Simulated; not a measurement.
# What Li2TeH2O (built on the sites of a database entry of LiHO) distorts into

Which phase does Li2TeH2O (built on the sites of a database entry of LiHO) fall into along its unstable mode, and how much energy does it gain?

Method: DFT PBEsol, scalar-relativistic, plane waves, PAW.

The structure was built from a prototype and need not be the compound's stable phase.

## Step 1: The structure

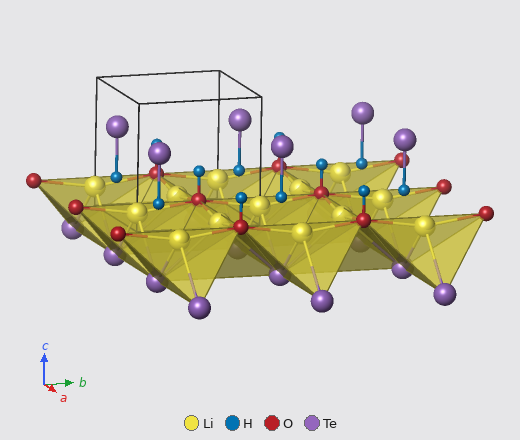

Start, viewed slightly off an axis; lithium yellow, hydrogen blue, oxygen red, tellurium purple. 2×2×1 cells are drawn. Some periodic images of atoms are drawn too.

## Step 2: Response at finite wavevector

The cell comes from relaxations at this level that are not shown. Stability and thermal properties need the whole zone. Linear response on a 4×4×4 q mesh gives force constants as far as a supercell of that size would.

The input, input.yaml:

```yaml
crystal:
  lattice:
    - [4.244766006, 0.0, 0.0]
    - [0.0, 4.244766006, 0.0]
    - [0.0, 0.0, 4.2805578995]
  atoms:
    - { symbol: Li, position: [0.0, 0.0, 0.1464530351] }
    - { symbol: Li, position: [0.5, 0.5, 0.1464530351] }
    - { symbol: H, position: [0.0, 0.5, 0.4478791557] }
    - { symbol: H, position: [0.5, 0.0, 0.323172483] }
    - { symbol: O, position: [0.0, 0.5, 0.2185863985] }
    - { symbol: Te, position: [0.5, 0.0, 0.7174558926] }
kpoints:
  mp_grid: { grid: [8, 8, 8] }
hamiltonian:
  xc: pbesol
scf:
  occupations: { method: gaussian, width: 0.01 }
output:
  eigenvalues: true
phonons:
  method: dfpt
  qmesh: [4, 4, 4]
  temperatures: { t_max: 1000, t_step: 50 }
  qpath:
    path:
      - [[0.0, 0.0, 0.0], [0.0, 0.5, 0.0], [0.5, 0.5, 0.0], [0.0, 0.0, 0.0], [0.0, 0.0, 0.5], [0.0, 0.5, 0.5], [0.5, 0.5, 0.5], [0.0, 0.0, 0.5]]
      - [[0.0, 0.5, 0.0], [0.0, 0.5, 0.5]]
      - [[0.5, 0.5, 0.0], [0.5, 0.5, 0.5]]
    npoints: 10
```

Run with:

```console
dft run input.yaml --threads 8 --pin off --max-ram 14336MiB --backend cpu --events-out ev --progress --plain --runs-dir out
```

Numbers of over 12 decimals in the logs are rounded to 6 here.

What it wrote:

```text
Warning: phonons: the dynamical matrix that this run interpolates holds no multipole term above the dipole-dipole one, and a site of this crystal is no centre of inversion, so its interpolated transverse optical and acoustic branches and sound speeds can stay off near Gamma, and the density of states and the thermodynamics with them. What a run solves at a wave vector of phonons.qpoints, Gamma apart, where the deck admits one, is free of this, and under fd what a larger phonons.supercell samples
Engine: dft, x86_64-unknown-linux-gnu
Pseudopotentials: kind: paw
Pseudopotential: Li, paw, valence charge 3, recommended cutoff 420 eV (normal), Li.paw
Pseudopotential: H, paw, valence charge 1, recommended cutoff 420 eV (normal), H.paw
Pseudopotential: O, paw, valence charge 6, recommended cutoff 420 eV (normal), O.paw
Pseudopotential: Te, paw, valence charge 16, recommended cutoff 420 eV (normal), Te.paw
Functional definition: PBEsol
  exchange = pbesol_x
  correlation = pbesol_c
Crystal: 6 atoms, lattice volume = 77.127 Å³
Basis set: ecut = 420 eV, 1511 PW (Γ), exchange–correlation on 60×60×60 points (8 copies of the dense FFT grid, shifted against one another)
Bands: 21, of which v1, the nominal top of the filled ones, is band 15 counted from 1 (14 counted from 0)
Symmetry: 8 space group operations
k-points: 75 of 512 (time reversal used)
Non-local potential: Li, projectors of the file, l = 0: 3, l = 1: 2, l = 2: 1
Non-local potential: H, projectors of the file, l = 0: 2, l = 1: 1
Non-local potential: O, projectors of the file, l = 0: 2, l = 1: 2, l = 2: 1
Non-local potential: Te, projectors of the file, l = 0: 2, l = 1: 2, l = 2: 2, l = 3: 2
PAW form: soft (Blöchl's): semilocal exchange-correlation on the pseudo side does not see the compensation charge
PAW frozen core: O, regenerated for the run's functional, and the local potential with it (the file was generated under x = pbe(κ = 0.804, μ = 0.219515), c = pbe(β = 0.066725))
PAW frozen core: Te, regenerated for the run's functional, and the local potential with it (the file was generated under x = pbe(κ = 0.804, μ = 0.219515), c = pbe(β = 0.066725))
PAW one-centre angular grid: Li, 110 points (default); XC on 64 Gauss nodes
PAW one-centre angular grid: H, 110 points (default); XC on 64 Gauss nodes
PAW one-centre angular grid: O, 110 points (default); XC on 64 Gauss nodes
PAW one-centre angular grid: Te, 590 points (default); XC on 64 Gauss nodes
Initial density: superposition of atomic densities (neutral atoms: chi_scale 0, normalization atom), corrected by the library's trained network
Initial wavefunctions: pseudopotential atomic-orbital guess
Functional: x = pbesol(κ = 0.804, μ = 0.123457), c = pbesol(β = 0.046)
SCF iter   1: F=—  HF=-7902.180484 eV  |F-HF|=—  |Δ(HF+E_count)|=         —  Δρ=7.31e-3  dr2=4.01e-2  ethr=1.77e-3  ⟨swp⟩=7.0  Hψ=8764  notcnv=0
preconditioner: auto → Resta (q_TF=auto, 2.331 Å⁻¹)  ε∞=3.4  [insulator: Δε(μ)=0.292 eV  Ē_g=10.190 eV  σ=0.010 eV  W_gap=1.00  n_scr=18 (ndim 8)  ℏωp=15.8 eV  f_vac=0.010  D(μ)=0.00/eV (n_scr^D=0)  ε∞_Penn≈3.4]
SCF iter   2: F=—  HF=-7902.168207 eV  |F-HF|=—  |Δ(HF+E_count)|=   1.23e-2  Δρ=2.82e-3  dr2=7.66e-3  ethr=1.34e-4  ⟨swp⟩=2.3  Hψ=2735  notcnv=0  defer=111
SCF iter   3: F=—  HF=-7902.166177 eV  |F-HF|=—  |Δ(HF+E_count)|=   2.03e-3  Δρ=1.70e-3  dr2=1.88e-3  ethr=2.55e-5  ⟨swp⟩=2.9  Hψ=2452  notcnv=0  defer=116
SCF iter   4: F=—  HF=-7902.165813 eV  |F-HF|=—  |Δ(HF+E_count)|=   3.64e-4  Δρ=3.81e-4  dr2=1.34e-4  ethr=6.26e-6  ⟨swp⟩=2.0  Hψ=2387  notcnv=0  defer=116
SCF iter   5: F=—  HF=-7902.165838 eV  |F-HF|=—  |Δ(HF+E_count)|=   2.45e-5  Δρ=1.41e-4  dr2=1.47e-5  ethr=4.47e-7  ⟨swp⟩=2.0  Hψ=2508  notcnv=0  defer=116
SCF iter   6: F=—  HF=-7902.165832 eV  |F-HF|=—  |Δ(HF+E_count)|=   5.67e-6  Δρ=4.42e-5  dr2=1.01e-6  ethr=4.91e-8  ⟨swp⟩=2.0  Hψ=2434  notcnv=0  defer=116
SCF iter   7: F=—  HF=-7902.165834 eV  |F-HF|=—  |Δ(HF+E_count)|=   1.98e-6  Δρ=8.64e-6  dr2=6.34e-8  ethr=3.35e-9  ⟨swp⟩=2.0  Hψ=2436  notcnv=0  defer=116
SCF iter   8: F=—  HF=-7902.165834 eV  |F-HF|=—  |Δ(HF+E_count)|=   5.54e-9  Δρ=2.50e-6  dr2=4.50e-9  ethr=2.11e-10  ⟨swp⟩=2.0  Hψ=2434  notcnv=0  defer=116
SCF iter   9: F=—  HF=-7902.165834 eV  |F-HF|=—  |Δ(HF+E_count)|=  8.28e-10  Δρ=1.00e-6  dr2=6.75e-10  ethr=1.50e-11  ⟨swp⟩=2.0  Hψ=2422  notcnv=0  defer=116
SCF iter  10: F=—  HF=-7902.165834 eV  |F-HF|=—  |Δ(HF+E_count)|=  2.23e-10  Δρ=1.53e-7  dr2=2.00e-11  ethr=2.25e-12  ⟨swp⟩=2.0  Hψ=2434  notcnv=0  defer=116
[...]
SCF 1 converged in 11 iterations: F = -7902.165834 eV  dr2 = 1.15e-12
  greatest PAW one-centre occupation: 1.000 electrons in one spin orbital (limit 2), on the Li atom at site 1 (counted from 0), in its partial waves of l = 0
Initial density: read from a saved state, or passed on in memory by an earlier SCF of this step, an earlier step, the calling program or the single point that the run made first
[...]
eigensolver tolerance schedule: the retry pair's looser diagonalisation over-reported the residual by 119572.28 of it (diagonalisation noise at an unbounded share of the residual, at the tolerance the schedule requests for it); recorded, not acted on — ethr = c·dr2/N_el stays at c = 1.0e-1
preconditioner: auto → Resta (q_TF=auto, 2.331 Å⁻¹)  ε∞=3.4  [insulator: Δε(μ)=0.185 eV  Ē_g=10.201 eV  σ=0.010 eV  W_gap=1.00  n_scr=18 (ndim 8)  ℏωp=15.8 eV  f_vac=0.007  D(μ)=0.00/eV (n_scr^D=0)  ε∞_Penn≈3.4]
[...]
SCF iter   5: F=—  HF=-7902.165834 eV  |F-HF|=—  |Δ(HF+E_count)|=  1.46e-11  Δρ=1.61e-7  dr2=1.90e-11  ethr=1.00e-12  ⟨swp⟩=1.0  Hψ=1575  notcnv=0
SCF iter   6: F=-7902.165834 eV  HF=-7902.165834 eV  |F-HF|=9.09e-13  |Δ(HF+E_count)|=  4.55e-12  Δρ=7.47e-8  dr2=3.92e-12  ethr=1.00e-12  ⟨swp⟩=2.4  Hψ=3058  notcnv=0
SCF 2 converged in 6 iterations: F = -7902.165834 eV  dr2 = 3.92e-12
k-points: 170 of 512 (irreducible under 2 space group operations, time reversal used)
iter 1 solved again at ethr=1.62e-7 eV; its pass at ethr=3.10e-3 eV (dr2=4.85e-5 eV) is discarded
SCF iter   1: F=—  HF=-7902.165833 eV  |F-HF|=—  |Δ(HF+E_count)|=         —  Δρ=6.42e-7  dr2=3.31e-10  ethr=1.62e-7  ⟨swp⟩=3.0  Hψ=24127  notcnv=0  defer=672
eigensolver tolerance schedule: the retry pair's looser diagonalisation over-reported the residual by 146546.23 of it (diagonalisation noise at an unbounded share of the residual, at the tolerance the schedule requests for it); recorded, not acted on — ethr = c·dr2/N_el stays at c = 1.0e-1
[...]
ω (cm⁻¹)  modes    IR ((D/Å)²/amu)
       -311.73      2             1.2757
        156.26      2             5.6686
        157.11      1             4.4117
        188.81      1             0.0000
        203.41      2             9.7607
        293.15      1            12.8638
        368.67      2             7.2546
        680.09      2            14.0828
       1819.11      1             3.1459
       3563.96      1             0.9051
  optical modes at Γ + LO–TO along q̂ = [1.0000, 0.0000, 0.0000]:
      ω (cm⁻¹)  modes    IR ((D/Å)²/amu)
       -311.73      1             0.6378
       -307.90      1             0.2870
        156.26      1             2.8343
        157.11      1             4.4117
        170.26      1             0.1944
        188.81      1             0.0000
        203.41      1             4.8803
        260.84      1             3.5408
        293.15      1            12.8638
[...]
optical modes at Γ + LO–TO along q̂ = [0.0000, 1.0000, 0.0000]:
      ω (cm⁻¹)  modes    IR ((D/Å)²/amu)
[...]
1819.11      1             3.1459
       3563.96      1             0.9051
  optical modes at Γ + LO–TO along q̂ = [0.0000, 0.0000, 1.0000]:
      ω (cm⁻¹)  modes    IR ((D/Å)²/amu)
       -311.73      2             1.2757
        156.26      2             5.6686
        183.76      1             0.9739
        188.81      1             0.0000
        203.41      2             9.7607
        368.67      2             7.2546
        386.14      1            16.1463
        680.09      2            14.0828
       1822.82      1             3.2881
       3564.49      1             0.9182
--- Phonons (arbitrary-q DFPT): 18 irreducible q on the 4×4×4 mesh ---
  q = [0.0000, 0.0000, 0.0000] (star 1, of the zone-centre solve; hermiticity 7.47e-8, symmetrization 1.96e-13): -311.73 -311.73 -0.00 0.00 0.00 156.26 156.26 157.11 188.81 203.41 203.41 293.15 368.67 368.67 680.09 680.09 1819.11 3563.96
  q = [0.0000, 0.0000, 0.2500] (star 2, 11 solved perturbations in 1880 linear systems a pass and spin channel, the states on 200 of 512 k-point pairs; hermiticity 1.02e-7, symmetrization 2.82e-14): -219.45 -219.45 52.70 52.70 63.21 155.97 155.97 178.94 201.17 201.19 201.19 406.80 409.51 409.51 678.39 678.39 1906.67 3564.78
  q = [0.0000, 0.0000, -0.5000] (star 1, 11 solved perturbations in 1175 linear systems a pass and spin channel, the states on 125 of 512 k-point pairs; hermiticity 1.01e-7, symmetrization 2.51e-12): -118.52 -118.52 93.51 115.88 115.88 151.79 151.79 169.77 198.62 198.62 212.29 420.20 477.39 477.39 676.27 676.27 1959.57 3565.12
  q = [0.0000, 0.2500, 0.0000] (star 4, 18 solved perturbations on 200 of 512 k-point pairs; hermiticity 6.79e-8, symmetrization 2.97e-14): -301.34 -298.42 44.64 47.51 68.91 154.34 159.96 166.50 198.33 212.10 253.00 302.02 366.30 411.03 681.63 717.98 1818.22 3563.86
  q = [0.0000, 0.2500, 0.2500] (star 8, 18 solved perturbations on 320 of 512 k-point pairs; hermiticity 1.54e-7, symmetrization 3.38e-14): -209.69 -178.61 45.66 74.44 90.09 153.39 161.06 180.51 196.59 207.91 252.12 323.08 406.07 407.54 682.78 720.15 1902.37 3564.49
  q = [0.0000, 0.2500, -0.5000] (star 4, 18 solved perturbations on 200 of 512 k-point pairs; hermiticity 8.95e-8, symmetrization 7.34e-14): -115.20 -29.13 70.48 108.24 127.14 154.49 173.73 195.20 195.62 208.18 252.74 340.17 461.02 474.06 683.58 722.18 1955.46 3565.04
  q = [0.0000, -0.5000, 0.0000] (star 2, 18 solved perturbations on 125 of 512 k-point pairs; hermiticity 6.34e-8, symmetrization 3.49e-14): -296.42 -290.78 62.42 76.04 99.45 147.73 165.15 169.90 193.13 213.66 251.74 313.49 364.01 418.37 683.66 722.00 1817.61 3563.79
  q = [0.0000, -0.5000, 0.2500] (star 4, 18 solved perturbations on 200 of 512 k-point pairs; hermiticity 1.42e-7, symmetrization 3.39e-14): -199.65 -169.70 54.95 88.91 103.06 143.23 176.11 184.74 192.17 219.72 264.73 326.83 382.44 402.26 687.80 739.22 1899.50 3564.41
  q = [0.0000, -0.5000, -0.5000] (star 2, 18 solved perturbations on 125 of 512 k-point pairs; hermiticity 6.90e-8, symmetrization 3.47e-14): -112.29 29.43 41.20 116.96 138.56 157.69 191.44 191.67 203.50 220.06 281.44 361.81 404.59 470.19 691.83 751.55 1951.89 3565.11
  q = [0.2500, 0.2500, 0.0000] (star 4, 11 solved perturbations in 2960 linear systems a pass and spin channel, the states on 320 of 512 k-point pairs; hermiticity 8.70e-8, symmetrization 5.59e-13): -307.33 -284.67 53.16 56.00 88.85 107.45 165.51 187.06 187.76 231.71 276.47 305.92 346.72 436.19 683.90 701.42 1817.93 3563.72
  q = [0.2500, 0.2500, 0.2500] (star 8, 11 solved perturbations in 4736 linear systems a pass and spin channel, the states on 512 of 512 k-point pairs; hermiticity 1.82e-7, symmetrization 2.86e-13): -190.31 -154.35 57.54 65.15 98.37 121.05 175.41 184.97 189.34 229.95 272.94 311.03 375.36 418.77 682.83 711.31 1900.92 3564.29
  q = [0.2500, 0.2500, -0.5000] (star 4, 11 solved perturbations in 2960 linear systems a pass and spin channel, the states on 320 of 512 k-point pairs; hermiticity 7.38e-8, symmetrization 3.09e-14): -50.36 22.99 61.69 77.68 145.98 178.33 178.48 199.59 212.97 217.36 273.44 314.29 436.93 463.95 681.19 718.92 1953.26 3564.86
  q = [0.2500, -0.5000, 0.0000] (star 4, 18 solved perturbations on 200 of 512 k-point pairs; hermiticity 9.69e-8, symmetrization 3.78e-14): -305.74 -293.97 63.59 77.24 78.68 95.07 173.49 178.11 209.56 231.60 283.44 322.14 338.12 450.24 686.25 699.48 1817.31 3563.61
  q = [0.2500, -0.5000, 0.2500] (star 8, 18 solved perturbations on 320 of 512 k-point pairs; hermiticity 2.06e-7, symmetrization 7.18e-15): -170.92 -169.34 65.61 70.58 97.07 119.19 176.58 181.54 210.74 230.79 285.89 326.79 352.90 415.93 688.10 706.93 1899.54 3564.16
  q = [0.2500, -0.5000, -0.5000] (star 4, 18 solved perturbations on 200 of 512 k-point pairs; hermiticity 5.76e-8, symmetrization 3.53e-14): -31.62 31.18 54.51 65.65 164.98 165.30 193.07 212.79 224.84 229.13 289.34 359.57 386.47 442.94 689.04 711.88 1951.62 3564.74
  q = [-0.5000, -0.5000, 0.0000] (star 1, 11 solved perturbations in 1175 linear systems a pass and spin channel, the states on 125 of 512 k-point pairs; hermiticity 7.98e-8, symmetrization 5.82e-13): -314.05 -314.05 -19.54 64.41 82.10 82.10 181.28 181.28 237.74 254.01 254.01 324.14 363.49 473.33 687.49 687.49 1816.93 3563.48
  q = [-0.5000, -0.5000, 0.2500] (star 2, 11 solved perturbations in 1880 linear systems a pass and spin channel, the states on 200 of 512 k-point pairs; hermiticity 1.52e-7, symmetrization 2.02e-13): -169.53 -169.53 -16.50 78.51 108.61 108.61 174.60 174.60 235.81 269.07 269.07 323.15 346.37 422.26 687.01 687.01 1899.71 3563.96
  q = [-0.5000, -0.5000, -0.5000] (star 1, 11 solved perturbations in 1175 linear systems a pass and spin channel, the states on 125 of 512 k-point pairs; hermiticity 5.53e-8, symmetrization 1.62e-12): -12.33 29.95 29.95 89.28 156.73 156.73 211.92 211.92 233.58 322.17 330.72 344.58 344.58 391.42 685.72 685.72 1951.61 3564.44
  sum rule: each row above includes the acoustic sum rule's correction from the zone centre's row sums; it moved no ω² by more than (3.28 cm⁻¹)²
  mesh force constants: q→R imaginary residual 0.00e0; ASR residual 2.745e-4 → 0.000e0 eV/Å²; symmetrization residual 2.842e-14 eV/Å²
  interpolated dispersion: 94 rows × 18 modes
  density of states and harmonic sums: on the 16×16×16 q-mesh, interpolated from the force constants of a 4×4×4 supercell (with the dipole–dipole term)
  largest difference from the sums on the solved wave vectors: F 1.86e-2 eV, S 2.38e-5 and C_V 5.13e-6 eV/K
  zero-point energy: 0.584061 eV/cell   skipped modes (ω ≤ 0): 750, of them read as no rigid motion or as one in doubt: 747 (1.861e0 modes/cell left out, lowest -314.05 cm⁻¹)   left out of the sums: 1.03e-1 of the cell's modes: C_V's classical limit lies that fraction below 3 k_B per atom; for a crystal, a wire or a layer, F and S can be off by more, and a phonons.interpolated_qmesh denser along its periods is the remedy for the sampling
[key lines of the parts left out:]
SCF converged after 11 iterations
Free energy (F): -7902.165834 eV
Fermi energy:    4.713731 eV
```

It took 5.8 min on 8 threads of AMD EPYC 9R45, shared host; peak memory 2.1 GiB.

Reading the cycles: dr2 is the Hartree energy of the density residual (eV), the measure of convergence; HF is the Harris–Foulkes estimate of the energy, which meets the free energy F at convergence.

Numbers from this step:

- gap on the k-mesh: 0.1849 eV
- volume per atom: 12.85 Å³
- sum-rule residual before enforcement: 2.74e-4 eV/Å²
- lowest frequency on the path: -314.1 cm⁻¹
- point group: 4mm
- highest frequency on the path or at a solved wavevector: 3565 cm⁻¹
- highest optical mode at the zone centre (no LO-TO term): 3564 cm⁻¹
- lowest optical zone-centre mode: -311.7 cm⁻¹
- lowest mode on the q mesh (acoustic modes at Γ apart): -314.1 cm⁻¹

Frequencies (cm⁻¹) solved at each irreducible wavevector; negative means imaginary. Frequencies by wavevector, by row:

| q in reciprocal lattice units | star | mode 1 | mode 2 | mode 3 | mode 4 | mode 16 | mode 17 | mode 18 |
| --- | --- | --- | --- | --- | --- | --- | --- | --- |
| 0 0 0 | 1 | -311.7 | -311.7 | 0 | 0 | 680.1 | 1819 | 3564 |
| 0 0 0.25 | 2 | -219.4 | -219.4 | 52.7 | 52.7 | 678.4 | 1907 | 3565 |
| 0 0 -0.5 | 1 | -118.5 | -118.5 | 93.5 | 115.9 | 676.3 | 1960 | 3565 |
| 0 0.25 0 | 4 | -301.3 | -298.4 | 44.6 | 47.5 | 718 | 1818 | 3564 |
| 0 0.25 0.25 | 8 | -209.7 | -178.6 | 45.7 | 74.4 | 720.1 | 1902 | 3564 |
| 0 0.25 -0.5 | 4 | -115.2 | -29.1 | 70.5 | 108.2 | 722.2 | 1956 | 3565 |
| 0 -0.5 0 | 2 | -296.4 | -290.8 | 62.4 | 76 | 722 | 1818 | 3564 |
| 0 -0.5 0.25 | 4 | -199.7 | -169.7 | 55 | 88.9 | 739.2 | 1900 | 3564 |
| 0 -0.5 -0.5 | 2 | -112.3 | 29.4 | 41.2 | 117 | 751.5 | 1952 | 3565 |
| 0.25 0.25 0 | 4 | -307.3 | -284.7 | 53.2 | 56 | 701.4 | 1818 | 3564 |
| 0.25 0.25 0.25 | 8 | -190.3 | -154.3 | 57.5 | 65.2 | 711.3 | 1901 | 3564 |
| 0.25 0.25 -0.5 | 4 | -50.4 | 23 | 61.7 | 77.7 | 718.9 | 1953 | 3565 |
| 0.25 -0.5 0 | 4 | -305.7 | -294 | 63.6 | 77.2 | 699.5 | 1817 | 3564 |
| 0.25 -0.5 0.25 | 8 | -170.9 | -169.3 | 65.6 | 70.6 | 706.9 | 1900 | 3564 |
| 0.25 -0.5 -0.5 | 4 | -31.6 | 31.2 | 54.5 | 65.7 | 711.9 | 1952 | 3565 |
| -0.5 -0.5 0 | 1 | -314.1 | -314.1 | -19.5 | 64.4 | 687.5 | 1817 | 3564 |
| -0.5 -0.5 0.25 | 2 | -169.5 | -169.5 | -16.5 | 78.5 | 687 | 1900 | 3564 |
| -0.5 -0.5 -0.5 | 1 | -12.3 | 29.9 | 29.9 | 89.3 | 685.7 | 1952 | 3564 |

Interpolated from a 4×4×4 q mesh, with the LO-TO term (at Γ the limit along the path; where Γ stands inside the path, tables give the limit on arrival). The phonon branches at the labelled points (cm⁻¹):

| point | branch 1 | branch 2 | branch 3 | branch 4 | branch 15 | branch 16 | branch 17 | branch 18 |
| --- | --- | --- | --- | --- | --- | --- | --- | --- |
| Γ | -312 | -308 | 0 | 0 | 680 | 713 | 1819 | 3564 |
| X | -296 | -291 | 62 | 76 | 684 | 722 | 1818 | 3564 |
| M | -314 | -314 | -20 | 64 | 688 | 688 | 1817 | 3564 |
| Γ | -312 | -308 | 0 | 0 | 680 | 713 | 1819 | 3564 |
| Z | -118 | -118 | 94 | 116 | 676 | 676 | 1960 | 3565 |
| R | -112 | 29 | 41 | 117 | 692 | 752 | 1952 | 3565 |
| A | -12 | 30 | 30 | 89 | 686 | 686 | 1952 | 3564 |
| Z | -118 | -118 | 94 | 116 | 676 | 676 | 1960 | 3565 |
| jump to X | -296 | -291 | 62 | 76 | 684 | 722 | 1818 | 3564 |
| R | -112 | 29 | 41 | 117 | 692 | 752 | 1952 | 3565 |
| jump to M | -314 | -314 | -20 | 64 | 688 | 688 | 1817 | 3564 |
| A | -12 | 30 | 30 | 89 | 686 | 686 | 1952 | 3564 |

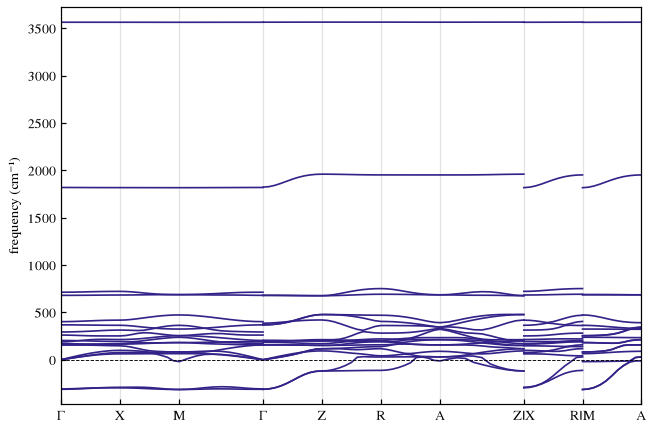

Phonon branches along the path.

Symmetry leaves 18 wavevectors to solve. The lowest mode among them, the acoustic zeros apart, lies at q = (-0.5, -0.5, 0) and is imaginary, 314.1i cm⁻¹, so the energy falls along it.

(Continued in part 2 of 3.)

[Logs are printed without paths, hosts, clocks, repeated set-up lines and the standing remarks that a program may print on its own settings, such as how far it seeks lower states.]

[Hosts, paths, dates, database ids (printed as entryN), source tags and the programs' standing remarks are cut or masked in the printed files.]
